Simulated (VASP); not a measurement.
## Geometry relaxation of AlIn3N2 (part 1 of 6)

The run: geometry relaxation of AlIn3N2 (Cmmm, 6 atoms in the cell). Method and program: Kohn-Sham DFT of a periodic cell, PBE, VASP PAW PBE potentials, recommended, no spin polarisation (VASP 6.6.1).

The structure was built on a prototype by a generator; it need not be a known phase. The run did not end well.

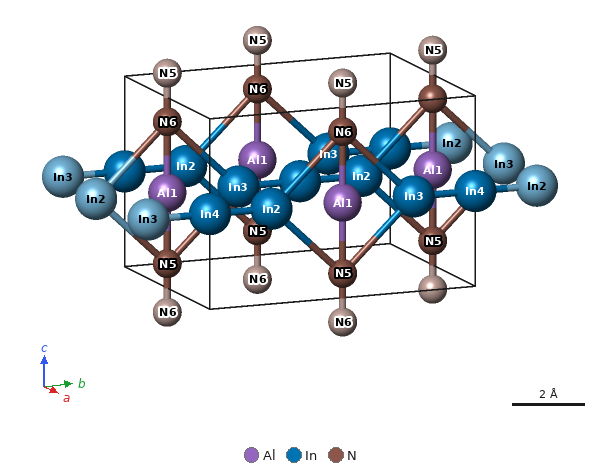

Figure 1. The input geometry (ball-and-stick view of the cell 2 times as large as that of the calculation, set on its symmetry axes, seen slightly off an axis; neighbours outside the cell are drawn fainter; atoms are numbered from 1 in the order of the input). An atom can appear more than once, as a periodic image.

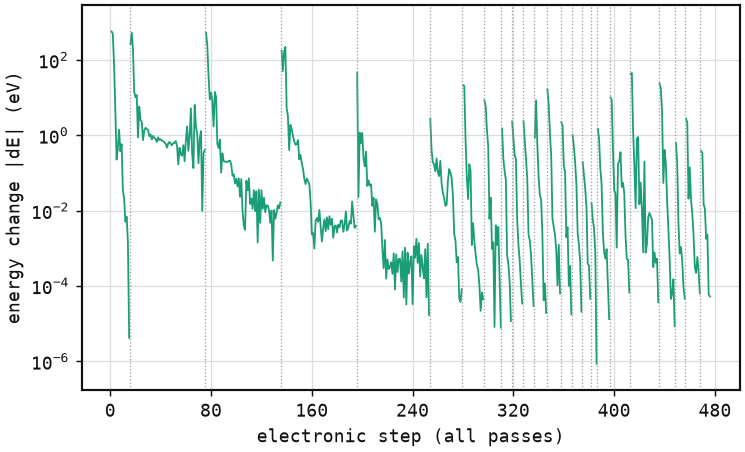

Figure 2. Convergence of the self-consistent field: energy change |dE| against the electronic step. Each stretch between dotted lines is the SCF of one geometry step of a relaxation. The 24 ionic steps take 5 to 60 electronic steps each. The density is held fixed in the first few steps, and dE rises again when its update begins.

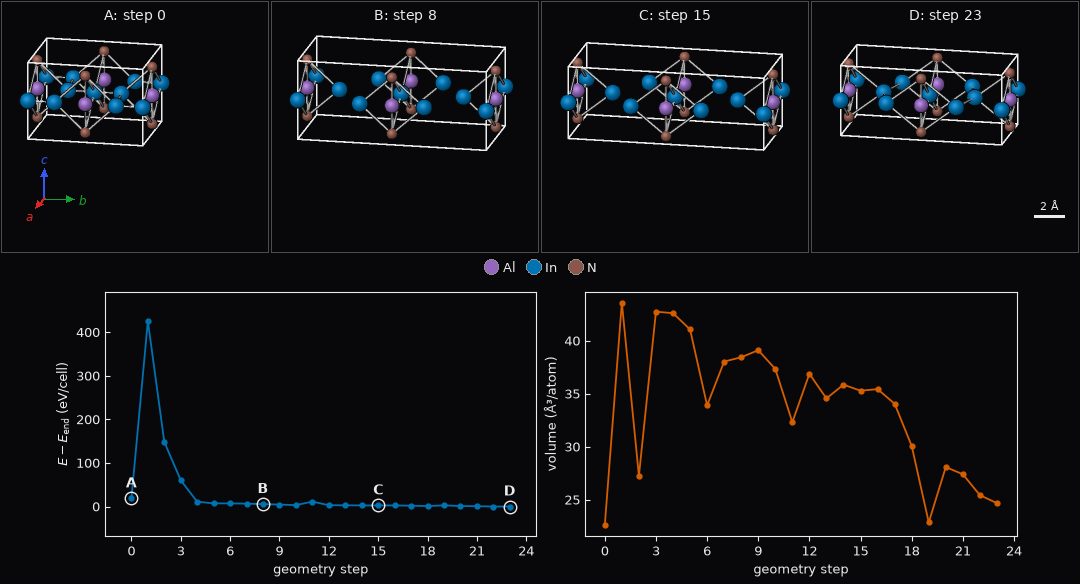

Figure 3. Frames of the relaxation (ball-and-stick view of the cell 2 times as large as that of the calculation, set on its symmetry axes, seen slightly off an axis) above the curves, on which the letters mark them (steps are counted from 0).

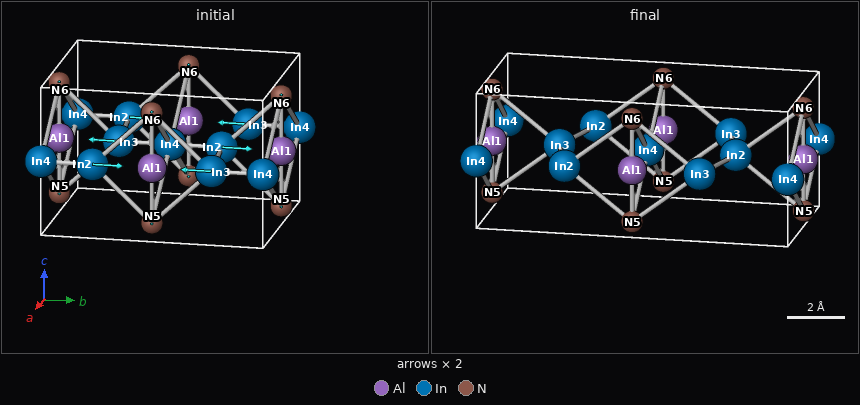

Figure 4. Before (left) and after (right) the relaxation, at one scale (ball-and-stick view of the cell 2 times as large as that of the calculation, set on its symmetry axes, seen slightly off an axis). The teal arrows give the displacements (without the part carried along by the change of the cell), magnified 2 times. The relaxation stopped without meeting its thresholds, so the last structure isn't shown to be converged. The energy falls by 18.570 eV per cell of the calculation in 23 geometry steps. Largest force component: 24 eV/Å at the start, 1.6 eV/Å at the end. The largest moves relative to the cell, 0.57 Å, are those of In2 and In3. By element the largest moves are In 0.57 Å, N 0.05 Å. Al stays in place. Cell: a 6.204 → 5.294 Å (−14.7 %), b 8.036 → 11.273 Å (+40.3 %), c 5.442 → 4.962 Å (−8.8 %). Volume +9.2 %. Among the contacts that change: In2–In4 1.864 → 3.189 Å, In4–N5 3.705 → 3.257 Å, In2–In3 3.115 → 2.749 Å, N5–N6 1.388 → 1.165 Å. Among the angles that change: In3–In2–In3 169.3° → 148.7°, In3–In2–N5 86.1° → 102.3°, N5–In2–N6 86.5° → 75.6°. The space group stays Cmmm (No. 65). (Atoms are counted from 1 in the order of the input.)

The input that produced these results follows, with the program's output.

### INCAR
```
SYSTEM = AlIn3N2
  ALGO = Fast
  EDIFF = 1E-4
  EDIFFG = -0.08
  ENCUT = 520
  GGA = PE
  IBRION = 2
  ISIF = 3
  ISMEAR = 0
  LASPH = .TRUE.
  LCHARG = .FALSE.
  LREAL = .FALSE.
  LWAVE = .FALSE.
  NELM = 60
  NSW = 24
  PREC = Normal
  SIGMA = 0.15
```

### KPOINTS
```
k-points
0
G
  3 3 3
  0 0 0
```

### POSCAR
```
AlIn3N2
1.0
    3.1018078200     -4.0180025600      0.0000000000
    3.1018078200      4.0180025600      0.0000000000
    0.0000000000      0.0000000000      5.4421868500
Al In N
1 3 2
Direct
    0.5000000000      0.5000000000      0.5000000000
    0.7680717100      0.2319282900      0.5000000000
    0.2319282900      0.7680717100      0.5000000000
    0.0000000000      0.0000000000      0.5000000000
    0.5000000000      0.5000000000      0.1275496100
    0.5000000000      0.5000000000      0.8724503900
```

Run as:
```bash
cat potpaw_PBE.64/Al/POTCAR potpaw_PBE.64/In_d/POTCAR potpaw_PBE.64/N/POTCAR > POTCAR
mpirun -np 1 vasp_std > vasp.out
```

### OSZICAR
```
N       E                     dE             d eps       ncg     rms          rms(c)
DAV:   1     0.571976016826E+03    0.57198E+03   -0.25425E+04   496   0.206E+03
DAV:   2     0.753271979639E+02   -0.49665E+03   -0.48649E+03   517   0.521E+02
DAV:   3    -0.266167386608E+01   -0.77989E+02   -0.76848E+02   641   0.217E+02
DAV:   4    -0.748761399577E+01   -0.48259E+01   -0.47245E+01   581   0.554E+01
DAV:   5    -0.771295297911E+01   -0.22534E+00   -0.22487E+00   785   0.120E+01    0.139E+01
RMM:   6    -0.725087021318E+01    0.46208E+00   -0.61743E+00   532   0.117E+01    0.929E+00
RMM:   7    -0.584763193413E+01    0.14032E+01   -0.94612E-01   536   0.755E+00    0.566E+00
RMM:   8    -0.622431500799E+01   -0.37668E+00   -0.23634E+00   601   0.625E+00    0.497E+00
RMM:   9    -0.564380798853E+01    0.58051E+00   -0.63122E-01   585   0.395E+00    0.861E-01
RMM:  10    -0.567769148812E+01   -0.33883E-01   -0.17138E-01   685   0.192E+00    0.137E+00
RMM:  11    -0.565694311250E+01    0.20748E-01   -0.18509E-02   629   0.880E-01    0.970E-01
RMM:  12    -0.566202278634E+01   -0.50797E-02   -0.76982E-03   569   0.465E-01    0.861E-01
RMM:  13    -0.565512600877E+01    0.68968E-02   -0.26955E-02   599   0.603E-01    0.375E-01
RMM:  14    -0.565362827939E+01    0.14977E-02   -0.24894E-03   440   0.332E-01    0.110E-01
RMM:  15    -0.565362411117E+01    0.41682E-05   -0.70552E-04   495   0.164E-01
   1 F= -.56536241E+01 E0= -.56364409E+01  d E =-.565362E+01
       N       E                     dE             d eps       ncg     rms          rms(c)
DAV:   1    -0.268452239724E+03   -0.26280E+03   -0.13464E+04   607   0.135E+03    0.169E+02
RMM:   2     0.262216399552E+03    0.53067E+03   -0.14683E+03   786   0.376E+02    0.119E+02
RMM:   3     0.461267657602E+03    0.19905E+03   -0.88491E+02   801   0.313E+02    0.406E+01
RMM:   4     0.447202700751E+03   -0.14065E+02   -0.34843E+02   822   0.153E+02    0.373E+01
RMM:   5     0.437079853176E+03   -0.10123E+02   -0.13141E+02   848   0.902E+01    0.595E+01
RMM:   6     0.425424198583E+03   -0.11656E+02   -0.89105E+01   873   0.678E+01    0.130E+02
RMM:   7     0.424550552324E+03   -0.87365E+00   -0.56983E+01   823   0.585E+01    0.128E+02
RMM:   8     0.418788930721E+03   -0.57616E+01   -0.57868E+01   876   0.483E+01    0.189E+02
RMM:   9     0.416216818351E+03   -0.25721E+01   -0.25812E+01   905   0.426E+01    0.276E+02
RMM:  10     0.413966354550E+03   -0.22505E+01   -0.20010E+01   882   0.404E+01    0.383E+02
RMM:  11     0.413224742645E+03   -0.74161E+00   -0.13608E+01   875   0.376E+01    0.454E+02
RMM:  12     0.411877701455E+03   -0.13470E+01   -0.12826E+01   910   0.361E+01    0.548E+02
RMM:  13     0.410297792296E+03   -0.15799E+01   -0.16043E+01   906   0.345E+01    0.625E+02
RMM:  14     0.408833318560E+03   -0.14645E+01   -0.15290E+01   891   0.333E+01    0.722E+02
RMM:  15     0.407451170568E+03   -0.13821E+01   -0.14446E+01   877   0.321E+01    0.804E+02
RMM:  16     0.406504963447E+03   -0.94621E+00   -0.10498E+01   881   0.309E+01    0.880E+02
RMM:  17     0.405457154612E+03   -0.10478E+01   -0.11079E+01   881   0.299E+01    0.959E+02
RMM:  18     0.404683118808E+03   -0.77404E+00   -0.86301E+00   875   0.290E+01    0.102E+03
RMM:  19     0.403717131060E+03   -0.96599E+00   -0.98098E+00   870   0.282E+01    0.108E+03
RMM:  20     0.402866176505E+03   -0.85095E+00   -0.90967E+00   870   0.274E+01    0.114E+03
RMM:  21     0.402064870231E+03   -0.80131E+00   -0.94604E+00   876   0.268E+01    0.119E+03
RMM:  22     0.401402523766E+03   -0.66235E+00   -0.88423E+00   878   0.259E+01    0.123E+03
RMM:  23     0.400519435194E+03   -0.88309E+00   -0.91630E+00   857   0.253E+01    0.127E+03
RMM:  24     0.399771984026E+03   -0.74745E+00   -0.82056E+00   851   0.246E+01    0.130E+03
RMM:  25     0.398984615730E+03   -0.78737E+00   -0.83660E+00   845   0.241E+01    0.133E+03
RMM:  26     0.398274163152E+03   -0.71045E+00   -0.73598E+00   837   0.235E+01    0.136E+03
RMM:  27     0.397564733621E+03   -0.70943E+00   -0.73983E+00   837   0.230E+01    0.137E+03
RMM:  28     0.396928639893E+03   -0.63609E+00   -0.66832E+00   834   0.226E+01    0.140E+03
RMM:  29     0.396336457739E+03   -0.59218E+00   -0.66464E+00   839   0.221E+01    0.142E+03
RMM:  30     0.395867997278E+03   -0.46846E+00   -0.61063E+00   832   0.217E+01    0.143E+03
RMM:  31     0.395262296980E+03   -0.60570E+00   -0.62735E+00   831   0.213E+01    0.144E+03
RMM:  32     0.394593801622E+03   -0.66850E+00   -0.61849E+00   837   0.209E+01    0.146E+03
RMM:  33     0.394004406993E+03   -0.58939E+00   -0.63311E+00   834   0.206E+01    0.147E+03
RMM:  34     0.393462686125E+03   -0.54172E+00   -0.62845E+00   833   0.202E+01    0.148E+03
RMM:  35     0.392839235818E+03   -0.62345E+00   -0.66218E+00   828   0.198E+01    0.149E+03
RMM:  36     0.392217278530E+03   -0.62196E+00   -0.66466E+00   829   0.195E+01    0.150E+03
RMM:  37     0.391516321116E+03   -0.70096E+00   -0.67006E+00   834   0.192E+01    0.150E+03
RMM:  38     0.390991829321E+03   -0.52449E+00   -0.72758E+00   865   0.190E+01    0.151E+03
RMM:  39     0.390824487248E+03   -0.16734E+00   -0.70032E+00   892   0.186E+01    0.151E+03
RMM:  40     0.390359445638E+03   -0.46504E+00   -0.46460E+00   888   0.180E+01    0.151E+03
RMM:  41     0.390047984408E+03   -0.31146E+00   -0.34960E+00   857   0.177E+01    0.152E+03
RMM:  42     0.390334170245E+03    0.28619E+00   -0.30936E+00   871   0.177E+01    0.152E+03
RMM:  43     0.390881900083E+03    0.54773E+00   -0.33720E+00   890   0.176E+01    0.151E+03
RMM:  44     0.390678023538E+03   -0.20388E+00   -0.21790E+00   881   0.172E+01    0.152E+03
RMM:  45     0.389935066394E+03   -0.74296E+00   -0.30589E+00   871   0.170E+01    0.152E+03
RMM:  46     0.388214313830E+03   -0.17208E+01   -0.45268E+00   916   0.176E+01    0.154E+03
RMM:  47     0.388599836456E+03    0.38552E+00   -0.53127E+00   916   0.174E+01    0.155E+03
RMM:  48     0.389560590935E+03    0.96075E+00   -0.88061E-01   902   0.163E+01    0.155E+03
RMM:  49     0.394735452037E+03    0.51749E+01   -0.55958E+00   916   0.186E+01    0.151E+03
RMM:  50     0.394415759179E+03   -0.31969E+00   -0.25415E+00   916   0.167E+01    0.152E+03
RMM:  51     0.394281399555E+03   -0.13436E+00   -0.23183E+00   892   0.159E+01    0.151E+03
RMM:  52     0.400659509423E+03    0.63781E+01   -0.29518E+01   916   0.266E+01    0.130E+03
RMM:  53     0.398949307602E+03   -0.17102E+01   -0.49830E+00   918   0.201E+01    0.128E+03
RMM:  54     0.400046566563E+03    0.10973E+01   -0.64674E+00   918   0.179E+01    0.125E+03
RMM:  55     0.399865759343E+03   -0.18081E+00   -0.25562E+00   915   0.150E+01    0.123E+03
RMM:  56     0.400654259930E+03    0.78850E+00   -0.45600E+00   915   0.159E+01    0.122E+03
RMM:  57     0.401948405424E+03    0.12941E+01   -0.10076E+01   918   0.166E+01    0.117E+03
RMM:  58     0.401938512707E+03   -0.98927E-02   -0.93637E-01   890   0.139E+01    0.116E+03
RMM:  59     0.401606228157E+03   -0.33228E+00   -0.22365E+00   887   0.132E+01    0.115E+03
RMM:  60     0.401200061259E+03   -0.40617E+00   -0.24087E+00   901   0.125E+01
   2 F= 0.40120006E+03 E0= 0.40120006E+03  d E =0.406854E+03
       N       E                     dE             d eps       ncg     rms          rms(c)
DAV:   1    -0.124659086728E+03   -0.52627E+03   -0.11926E+04   591   0.117E+03    0.368E+02
RMM:   2     0.125744817040E+03    0.25040E+03   -0.14607E+03   797   0.373E+02    0.105E+02
RMM:   3     0.163359318950E+03    0.37615E+02   -0.50744E+02   718   0.254E+02    0.770E+01
RMM:   4     0.154386155060E+03   -0.89732E+01   -0.28199E+02   826   0.153E+02    0.119E+02
RMM:   5     0.140935946930E+03   -0.13450E+02   -0.14213E+02   863   0.879E+01    0.197E+02
RMM:   6     0.132805139220E+03   -0.81308E+01   -0.57994E+01   881   0.668E+01    0.315E+02
RMM:   7     0.131093086420E+03   -0.17121E+01   -0.68566E+01   668   0.791E+01    0.213E+01
RMM:   8     0.116953719872E+03   -0.14139E+02   -0.56742E+01   767   0.474E+01    0.204E+02
RMM:   9     0.127301901847E+03    0.10348E+02   -0.31356E+01   709   0.470E+01    0.579E+01
RMM:  10     0.127886309868E+03    0.58441E+00   -0.18833E+01   807   0.346E+01    0.976E+00
RMM:  11     0.127430753721E+03   -0.45556E+00   -0.76550E+00   877   0.263E+01    0.128E+01
RMM:  12     0.126664263668E+03   -0.76649E+00   -0.80451E+00   900   0.213E+01    0.293E+01
RMM:  13     0.126561945619E+03   -0.10232E+00   -0.36605E+00   857   0.226E+01    0.704E+00
RMM:  14     0.126231891115E+03   -0.33005E+00   -0.38220E+00   897   0.192E+01    0.128E+01
RMM:  15     0.126024840375E+03   -0.20705E+00   -0.25630E+00   900   0.177E+01    0.162E+01
RMM:  16     0.125826722291E+03   -0.19812E+00   -0.26582E+00   892   0.165E+01    0.123E+01
RMM:  17     0.125626448909E+03   -0.20027E+00   -0.24643E+00   896   0.156E+01    0.146E+01
RMM:  18     0.125433795917E+03   -0.19265E+00   -0.24722E+00   896   0.147E+01    0.163E+01
RMM:  19     0.125225787981E+03   -0.20801E+00   -0.26341E+00   895   0.140E+01    0.166E+01
RMM:  20     0.125014881001E+03   -0.21091E+00   -0.25933E+00   894   0.133E+01    0.174E+01
RMM:  21     0.124844756970E+03   -0.17012E+00   -0.19870E+00   896   0.128E+01    0.196E+01
RMM:  22     0.124760528916E+03   -0.84228E-01   -0.11963E+00   883   0.123E+01    0.207E+01
RMM:  23     0.124668374264E+03   -0.92155E-01   -0.12024E+00   882   0.118E+01    0.223E+01
RMM:  24     0.124616343168E+03   -0.52031E-01   -0.78197E-01   880   0.114E+01    0.237E+01
RMM:  25     0.124545988123E+03   -0.70355E-01   -0.97491E-01   878   0.110E+01    0.251E+01
RMM:  26     0.124501738042E+03   -0.44250E-01   -0.66131E-01   878   0.107E+01    0.265E+01
RMM:  27     0.124429550636E+03   -0.72187E-01   -0.91440E-01   880   0.104E+01    0.282E+01
RMM:  28     0.124406529099E+03   -0.23022E-01   -0.49304E-01   874   0.101E+01    0.291E+01
RMM:  29     0.124338027485E+03   -0.68502E-01   -0.91538E-01   877   0.983E+00    0.302E+01
RMM:  30     0.124328367741E+03   -0.96597E-02   -0.50584E-01   879   0.957E+00    0.305E+01
RMM:  31     0.124324371106E+03   -0.39966E-02   -0.94989E-01   889   0.933E+00    0.278E+01
RMM:  32     0.124321300149E+03   -0.30710E-02   -0.75367E-01   891   0.908E+00    0.256E+01
RMM:  33     0.124259477780E+03   -0.61822E-01   -0.11137E+00   890   0.885E+00    0.240E+01
RMM:  34     0.124225190712E+03   -0.34287E-01   -0.67682E-01   897   0.861E+00    0.233E+01
RMM:  35     0.124152976864E+03   -0.72214E-01   -0.10375E+00   890   0.841E+00    0.228E+01
RMM:  36     0.124138077063E+03   -0.14900E-01   -0.47007E-01   889   0.821E+00    0.220E+01
RMM:  37     0.124117244718E+03   -0.20832E-01   -0.88153E-01   893   0.810E+00    0.187E+01
RMM:  38     0.124128353989E+03    0.11109E-01   -0.46067E-01   894   0.792E+00    0.153E+01
RMM:  39     0.124093622226E+03   -0.34732E-01   -0.68403E-01   888   0.775E+00    0.138E+01
RMM:  40     0.124083913397E+03   -0.97088E-02   -0.26085E-01   885   0.753E+00    0.140E+01
RMM:  41     0.124051544262E+03   -0.32369E-01   -0.60579E-01   889   0.741E+00    0.134E+01
RMM:  42     0.124050117824E+03   -0.14264E-02   -0.11273E-01   868   0.724E+00    0.140E+01
RMM:  43     0.124014244222E+03   -0.35874E-01   -0.54318E-01   861   0.712E+00    0.140E+01
RMM:  44     0.124018939692E+03    0.46955E-02   -0.91327E-02   865   0.698E+00    0.144E+01
RMM:  45     0.123984086164E+03   -0.34854E-01   -0.48222E-01   860   0.687E+00    0.147E+01
RMM:  46     0.123995135034E+03    0.11049E-01   -0.76850E-02   874   0.675E+00    0.145E+01
RMM:  47     0.123973102153E+03   -0.22033E-01   -0.40524E-01   874   0.666E+00    0.145E+01
RMM:  48     0.123982128849E+03    0.90267E-02   -0.74241E-02   873   0.655E+00    0.149E+01
RMM:  49     0.123968265221E+03   -0.13864E-01   -0.34303E-01   870   0.648E+00    0.143E+01
RMM:  50     0.123981737125E+03    0.13472E-01   -0.12392E-01   887   0.642E+00    0.131E+01
RMM:  51     0.123971513534E+03   -0.10224E-01   -0.29978E-01   881   0.634E+00    0.125E+01
RMM:  52     0.123976247142E+03    0.47336E-02   -0.25914E-01   893   0.633E+00    0.960E+00
RMM:  53     0.123966189955E+03   -0.10057E-01   -0.25230E-01   880   0.621E+00    0.919E+00
RMM:  54     0.123966661848E+03    0.47189E-03   -0.12594E-01   859   0.610E+00    0.916E+00
RMM:  55     0.123956303524E+03   -0.10358E-01   -0.21232E-01   869   0.600E+00    0.927E+00
```

Cost: the PBE cell relaxation behind this (6 atoms in its input) lasted 6.3 min of wall time on one MPI rank of Intel Xeon 6975P-C (Granite Rapids). The host was shared, so the time is rough.
